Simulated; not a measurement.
# Co2Cu5Ag5: geometry relaxation (part 1 of 3)

System: Co2Cu5Ag5 (12 atoms in the cell).
Method: DFT PBE, scalar-relativistic, plane waves, PAW, spin-polarised.

The structure was built on a prototype by a generator; it need not be a known phase. It belongs to a series of runs on one base structure; here: elements placed on the fcc lattice at random, relaxed further on a centred mesh. Figures and captions count atoms from 1; the log counts them from 0 in places.

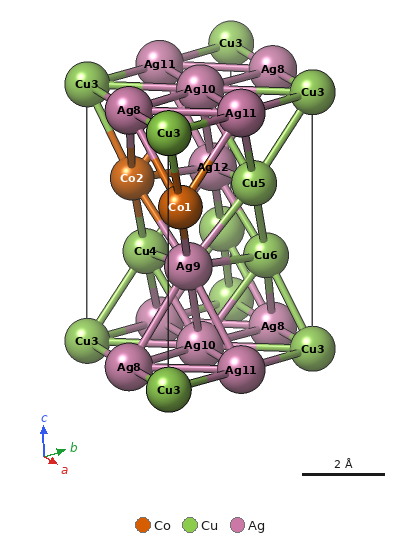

*The input geometry (ball-and-stick view of the cell of the calculation, seen slightly off an axis; atoms are numbered from 1 in the order of the input). An atom can appear more than once, as a periodic image.*

### The input
```yaml
crystal:
  lattice:
    - [-3.923498238, -3.923597476, -9.47165e-05]
    - [-0.0191249313, 3.9428171238, 3.9607390302]
    - [-3.7325698037, 3.7325743251, -3.7313713002]
  atoms:
    - { symbol: Co, position: [0.8730074332, 0.1560851716, 0.6662482571], spin: 1.89 }
    - { symbol: Co, position: [0.281623015, 0.1561061168, 0.6662523083], spin: 1.89 }
    - { symbol: Cu, position: [0.0006728619, 0.0028208824, 0.0031695854] }
    - { symbol: Cu, position: [0.1582682442, 0.3180094796, 0.3328582341] }
    - { symbol: Cu, position: [0.8420540149, 0.685592418, 0.6691886614] }
    - { symbol: Cu, position: [0.696267652, 0.8512760596, 0.3339238514] }
    - { symbol: Cu, position: [0.1535112474, 0.8512876397, 0.3339302516] }
    - { symbol: Ag, position: [0.5032882762, 0.0080448674, 0.9963875533] }
    - { symbol: Ag, position: [0.6641155724, 0.3296952175, 0.3676819943] }
    - { symbol: Ag, position: [0.5015093845, 0.5051764141, 0.0017415612] }
    - { symbol: Ag, position: [0.0021952821, 0.505169463, 0.0017503418] }
    - { symbol: Ag, position: [0.3397782503, 0.6810513856, 0.6381399152] }
  symmetry: { detect: false }
basis:
  ecutwfc: 420
kpoints:
  mp_grid: { grid: [4, 4, 3] }
hamiltonian:
  xc: pbe
scf:
  occupations: { method: gaussian, width: 0.1 }
  lower_state_search: "off"
output:
  forces: true
  stress: true
  eigenvalues: true
  populations: true
magnetization:
  spin_polarized: true
relax:
  adjacent_minimum: "off"
  f_tol: 0.04
  max_steps: 25
  cell: { stress_tol: 0.3 }
```

Command:
```bash
dft run input.yaml --threads 4 --pin off --max-ram 9216MiB --backend cpu --events-out ev --progress --plain --runs-dir out
```

### The program's output
```
Engine: dft, aarch64-unknown-linux-gnu
Pseudopotentials: kind: paw
Pseudopotential: Co, paw, valence charge 17, recommended cutoff 420 eV (normal), Co.paw
Pseudopotential: Cu, paw, valence charge 19, recommended cutoff 420 eV (normal), Cu.paw
Pseudopotential: Ag, paw, valence charge 19, recommended cutoff 420 eV (normal), Ag.paw
Functional definition: PBE
  parameter kappa = 0.804
  parameter beta = 0.06672455060314922
  exchange = pbe_x(kappa = kappa, mu = beta*pi^2/3)
  correlation = pbe_c(beta = beta)
Crystal: 12 atoms, lattice volume = 174.011 Å³
Basis set: ecut = 420 eV, 3413 PW (Γ), exchange–correlation on 80×80×90 points (8 copies of the dense FFT grid, shifted against one another)
Bands: 137, of which v1, the nominal top of the filled ones, is band 112 counted from 1 (111 counted from 0)
Symmetry: 1 space group operations
k-points: 26 of 48 (time reversal used)
Non-local potential: Co, projectors of the file, l = 0: 3, l = 1: 2, l = 2: 3, l = 3: 1
Non-local potential: Cu, projectors of the file, l = 0: 3, l = 1: 2, l = 2: 3, l = 3: 1
Non-local potential: Ag, projectors of the file, l = 0: 3, l = 1: 2, l = 2: 2, l = 3: 1
PAW form: soft (Blöchl's): semilocal exchange-correlation on the pseudo side does not see the compensation charge
PAW one-centre angular grid: Co, 590 points (default); XC on 64 Gauss nodes
PAW one-centre angular grid: Cu, 590 points (default); XC on 64 Gauss nodes
PAW one-centre angular grid: Ag, 590 points (default); XC on 64 Gauss nodes
Initial density: superposition of atomic densities (chi_scale 0.1, normalization cell)
Starting moments: Σ|m| = 3.78 μB on 2 of 12 sites
Initial wavefunctions: pseudopotential atomic-orbital guess
Functional: x = pbe(κ = 0.804, μ = 0.2195149727645171), c = pbe(β = 0.06672455060314922)
SCF iter   1: F=—  HF=-81347.526086 eV  |F-HF|=—  |Δ(HF+E_count)|=         —  Δρ=2.46e-1 (↑1.47e-1 ↓2.46e-1)  dr2=2.47e2  dr2_m=1.00e1  M=0.274 μB ∫|m|=0.492 μB  β_m=0.30  ethr=3.10e-3  ⟨swp⟩=4.4  Hψ=21356  notcnv=0  defer=197
preconditioner: auto → Kerker (q_TF=auto, 2.846 Å⁻¹)  [metal: Δε(μ)=0.024 eV  Ē_g=9.139 eV  σ=0.100 eV  W_gap=0.13  n_scr=70 (ndim 8)  ℏωp=31.8 eV  f_vac=0.000  D(μ)=11.87/eV (n_scr^D=120)]
spin=Collinear: Kerker preconditioning applied to the charge; magnetization (m = ρ↑ − ρ↓) channel mixes plain (no charge-response kernel on spin).
SCF iter   2: F=—  HF=-81340.203612 eV  |F-HF|=—  |Δ(HF+E_count)|=    7.32e0  Δρ=1.72e-1 (↑1.32e-1 ↓1.72e-1)  dr2=1.07e2  dr2_m=9.46e-1  M=3.723 μB ∫|m|=3.950 μB  β_m=1.00  ethr=3.10e-3  ⟨swp⟩=3.0  Hψ=16873  notcnv=0  defer=865
SCF iter   3: F=—  HF=-81330.381008 eV  |F-HF|=—  |Δ(HF+E_count)|=    9.82e0  Δρ=9.11e-2 (↑2.45e-2 ↓9.11e-2)  dr2=2.98e1  dr2_m=3.23e0  M=1.467 μB ∫|m|=1.960 μB  β_m=0.30  ethr=3.10e-3  ⟨swp⟩=3.0  Hψ=14570  notcnv=0  defer=856
SCF iter   4: F=—  HF=-81328.831189 eV  |F-HF|=—  |Δ(HF+E_count)|=    1.55e0  Δρ=2.54e-2 (↑2.04e-2 ↓2.54e-2)  dr2=4.11e0  dr2_m=1.72e-1  M=2.559 μB ∫|m|=3.031 μB  β_m=0.30  ethr=3.10e-3  ⟨swp⟩=2.2  Hψ=9452  notcnv=0  defer=878
SCF iter   5: F=—  HF=-81328.176668 eV  |F-HF|=—  |Δ(HF+E_count)|=   6.55e-1  Δρ=2.86e-2 (↑1.14e-2 ↓2.86e-2)  dr2=1.37e0  dr2_m=2.33e-1  M=3.091 μB ∫|m|=3.576 μB  β_m=1.00  ethr=1.83e-3  ⟨swp⟩=2.2  Hψ=10028  notcnv=0  defer=872
SCF iter   6: F=—  HF=-81328.111997 eV  |F-HF|=—  |Δ(HF+E_count)|=   6.47e-2  Δρ=1.50e-2 (↑9.78e-3 ↓1.50e-2)  dr2=6.94e-1  dr2_m=2.65e-2  M=3.173 μB ∫|m|=3.694 μB  β_m=1.00  ethr=6.11e-4  ⟨swp⟩=2.2  Hψ=10299  notcnv=0  defer=870
SCF iter   7: F=—  HF=-81328.182071 eV  |F-HF|=—  |Δ(HF+E_count)|=   7.01e-2  Δρ=8.42e-3 (↑7.37e-3 ↓8.42e-3)  dr2=3.16e-1  dr2_m=5.27e-3  M=3.136 μB ∫|m|=3.666 μB  β_m=0.30  ethr=3.10e-4  ⟨swp⟩=2.2  Hψ=9093  notcnv=0  defer=869
Mixer restart at iter 7: flushing history
spin-set hold released at iteration 7 (site moments contracting): the magnetisation degrees of freedom join the quasi-Newton model from the next iteration; the mixer history was flushed
SCF iter   8: F=—  HF=-81328.201941 eV  |F-HF|=—  |Δ(HF+E_count)|=   1.99e-2  Δρ=1.02e-2 (↑2.68e-3 ↓1.02e-2)  dr2=2.61e-1  dr2_m=2.87e-2  M=3.198 μB ∫|m|=3.744 μB  β_m=0.36  ethr=1.41e-4  ⟨swp⟩=2.0  Hψ=8713  notcnv=0  defer=869
SCF iter   9: F=—  HF=-81328.303997 eV  |F-HF|=—  |Δ(HF+E_count)|=   1.02e-1  Δρ=4.03e-2 (↑7.66e-3 ↓4.03e-2)  dr2=3.60e0  dr2_m=4.52e-1  M=3.305 μB ∫|m|=3.830 μB  β_m=0.09  ethr=1.17e-4  ⟨swp⟩=2.0  Hψ=13016  notcnv=0  defer=869  recentre
SCF iter  10: F=—  HF=-81328.212042 eV  |F-HF|=—  |Δ(HF+E_count)|=   9.20e-2  Δρ=3.65e-3 (↑2.48e-3 ↓3.65e-3)  dr2=5.26e-2  dr2_m=5.76e-3  M=3.205 μB ∫|m|=3.756 μB  β_m=0.10  ethr=1.17e-4  ⟨swp⟩=2.0  Hψ=8230  notcnv=0  defer=869
SCF iter  11: F=—  HF=-81328.232856 eV  |F-HF|=—  |Δ(HF+E_count)|=   2.08e-2  Δρ=3.45e-3 (↑2.42e-3 ↓3.45e-3)  dr2=2.18e-2  dr2_m=1.08e-2  M=3.267 μB ∫|m|=3.833 μB  β_m=0.14  ethr=2.35e-5  ⟨swp⟩=2.0  Hψ=9831  notcnv=0  defer=869
SCF iter  12: F=—  HF=-81328.238964 eV  |F-HF|=—  |Δ(HF+E_count)|=   6.11e-3  Δρ=3.08e-3 (↑3.08e-3 ↓2.09e-3)  dr2=5.21e-3  dr2_m=9.45e-3  M=3.306 μB ∫|m|=3.894 μB  β_m=0.29  ethr=9.73e-6  ⟨swp⟩=2.0  Hψ=11935  notcnv=0  defer=869
SCF iter  13: F=—  HF=-81328.242752 eV  |F-HF|=—  |Δ(HF+E_count)|=   3.79e-3  Δρ=1.42e-3 (↑1.15e-3 ↓1.42e-3)  dr2=5.01e-3  dr2_m=1.31e-3  M=3.321 μB ∫|m|=3.921 μB  β_m=0.35  ethr=2.32e-6  ⟨swp⟩=2.0  Hψ=12040  notcnv=0  defer=869
SCF iter  14: F=—  HF=-81328.243333 eV  |F-HF|=—  |Δ(HF+E_count)|=   5.81e-4  Δρ=7.40e-4 (↑2.72e-4 ↓7.40e-4)  dr2=7.52e-4  dr2_m=1.62e-4  M=3.351 μB ∫|m|=3.960 μB  β_m=0.48  ethr=2.24e-6  ⟨swp⟩=2.0  Hψ=8011  notcnv=0  defer=869
SCF iter  15: F=—  HF=-81328.243632 eV  |F-HF|=—  |Δ(HF+E_count)|=   2.98e-4  Δρ=8.05e-4 (↑3.07e-4 ↓8.05e-4)  dr2=1.36e-3  dr2_m=1.69e-4  M=3.359 μB ∫|m|=3.970 μB  β_m=0.58  ethr=3.36e-7  ⟨swp⟩=2.0  Hψ=12115  notcnv=0  defer=869
SCF iter  16: F=—  HF=-81328.243901 eV  |F-HF|=—  |Δ(HF+E_count)|=   2.69e-4  Δρ=7.90e-4 (↑2.59e-4 ↓7.90e-4)  dr2=1.56e-3  dr2_m=1.60e-4  M=3.367 μB ∫|m|=3.977 μB  β_m=0.76  ethr=3.36e-7  ⟨swp⟩=2.0  Hψ=8311  notcnv=0  defer=869
SCF iter  17: F=—  HF=-81328.244029 eV  |F-HF|=—  |Δ(HF+E_count)|=   1.29e-4  Δρ=3.61e-4 (↑1.36e-4 ↓3.61e-4)  dr2=2.69e-4  dr2_m=3.02e-5  M=3.359 μB ∫|m|=3.968 μB  β_m=0.88  ethr=3.36e-7  ⟨swp⟩=2.0  Hψ=7693  notcnv=0  defer=869
SCF iter  18: F=—  HF=-81328.244108 eV  |F-HF|=—  |Δ(HF+E_count)|=   7.90e-5  Δρ=3.75e-4 (↑3.16e-4 ↓3.75e-4)  dr2=4.81e-4  dr2_m=1.23e-5  M=3.360 μB ∫|m|=3.969 μB  β_m=0.64  ethr=1.20e-7  ⟨swp⟩=2.0  Hψ=12134  notcnv=0  defer=869
SCF iter  19: F=—  HF=-81328.244029 eV  |F-HF|=—  |Δ(HF+E_count)|=   7.95e-5  Δρ=2.89e-4 (↑8.34e-5 ↓2.89e-4)  dr2=1.95e-4  dr2_m=2.28e-5  M=3.363 μB ∫|m|=3.972 μB  β_m=0.57  ethr=1.20e-7  ⟨swp⟩=2.0  Hψ=12310  notcnv=0  defer=869
SCF iter  20: F=—  HF=-81328.244056 eV  |F-HF|=—  |Δ(HF+E_count)|=   2.72e-5  Δρ=3.58e-4 (↑7.27e-5 ↓3.58e-4)  dr2=2.77e-4  dr2_m=3.46e-5  M=3.361 μB ∫|m|=3.969 μB  β_m=0.45  ethr=8.70e-8  ⟨swp⟩=2.0  Hψ=7409  notcnv=0  defer=869
SCF iter  21: F=—  HF=-81328.244026 eV  |F-HF|=—  |Δ(HF+E_count)|=   3.04e-5  Δρ=2.05e-4 (↑5.81e-5 ↓2.05e-4)  dr2=1.03e-4  dr2_m=9.77e-6  M=3.361 μB ∫|m|=3.969 μB  β_m=0.54  ethr=8.70e-8  ⟨swp⟩=1.0  Hψ=6365  notcnv=0  defer=869
SCF iter  22: F=—  HF=-81328.244041 eV  |F-HF|=—  |Δ(HF+E_count)|=   1.50e-5  Δρ=5.87e-5 (↑1.21e-5 ↓5.87e-5)  dr2=7.62e-6  dr2_m=9.95e-7  M=3.363 μB ∫|m|=3.971 μB  β_m=0.71  ethr=4.61e-8  ⟨swp⟩=1.8  Hψ=6360  notcnv=0  defer=869
SCF iter  23: F=—  HF=-81328.244125 eV  |F-HF|=—  |Δ(HF+E_count)|=   8.47e-5  Δρ=3.69e-5 (↑2.06e-5 ↓3.69e-5)  dr2=3.66e-6  dr2_m=2.85e-7  M=3.363 μB ∫|m|=3.971 μB  β_m=0.53  ethr=3.40e-9  ⟨swp⟩=2.0  Hψ=7727  notcnv=0  defer=869
SCF iter  24: F=—  HF=-81328.244125 eV  |F-HF|=—  |Δ(HF+E_count)|=   2.71e-7  Δρ=2.68e-5 (↑7.40e-6 ↓2.68e-5)  dr2=1.71e-6  dr2_m=1.89e-7  M=3.363 μB ∫|m|=3.971 μB  β_m=0.56  ethr=1.63e-9  ⟨swp⟩=2.0  Hψ=8035  notcnv=0  defer=869
SCF iter  25: F=—  HF=-81328.244125 eV  |F-HF|=—  |Δ(HF+E_count)|=   2.95e-8  Δρ=1.08e-5 (↑4.72e-6 ↓1.08e-5)  dr2=2.50e-7  dr2_m=2.51e-8  M=3.363 μB ∫|m|=3.971 μB  β_m=0.70  ethr=7.62e-10  ⟨swp⟩=1.2  Hψ=6273  notcnv=0  defer=869
SCF iter  26: F=—  HF=-81328.244125 eV  |F-HF|=—  |Δ(HF+E_count)|=   9.95e-8  Δρ=1.41e-5 (↑9.72e-6 ↓1.41e-5)  dr2=6.27e-7  dr2_m=2.74e-8  M=3.363 μB ∫|m|=3.971 μB  β_m=0.52  ethr=1.12e-10  ⟨swp⟩=2.0  Hψ=12040  notcnv=0  defer=869  recentre
SCF iter  27: F=-81328.244125 eV  HF=-81328.244125 eV  |F-HF|=2.20e-8  |Δ(HF+E_count)|=   7.23e-8  Δρ=3.25e-6 (↑1.74e-6 ↓3.25e-6)  dr2=2.53e-8  dr2_m=2.45e-9  M=3.363 μB ∫|m|=3.971 μB  ethr=4.46e-11  ⟨swp⟩=8.2  Hψ=34102  notcnv=0
SCF 1 converged in 27 iterations: F = -81328.244125 eV  dr2 = 2.53e-8
  greatest PAW one-centre occupation: 1.002 electrons in one spin orbital (limit 2), on the Co atom at site 0 (counted from 0), in its partial waves of l = 1
relax step   1: F+E_penalty+E_count = -81328.24412501 eV  Δ(F+E_penalty+E_count) = +0.000e0 eV  max|allowed force component| = 2.182e-2 eV/Å  Δτ_max = 0.0000 Å  P = -0.244 GPa  Ω = 174.011 Å³  (27 SCF iters, dr2 threshold 1.00e-7 eV, accepted)
Crystal: 12 atoms, lattice volume = 173.326 Å³
Basis set: ecut = 420 eV, 3397 PW (Γ), exchange–correlation on 80×80×90 points (8 copies of the dense FFT grid, shifted against one another)
Initial density: handed on by an earlier stage of this run
Starting moments: Σ|m| = 3.78 μB on 2 of 12 sites; this step starts from the density that it was given
Initial wavefunctions: those handed on with the density
iter 1 solved again at ethr=3.93e-6 eV; its pass at ethr=3.10e-3 eV (dr2=8.80e-3 eV) is discarded
```

Cost: the PBE cell relaxation behind this (12 atoms in its input) took 4.9 min of wall time on 4 threads of Arm Neoverse V1, with a peak memory of 1.3 GiB. The host was shared, so the time is rough. The program was a development build.
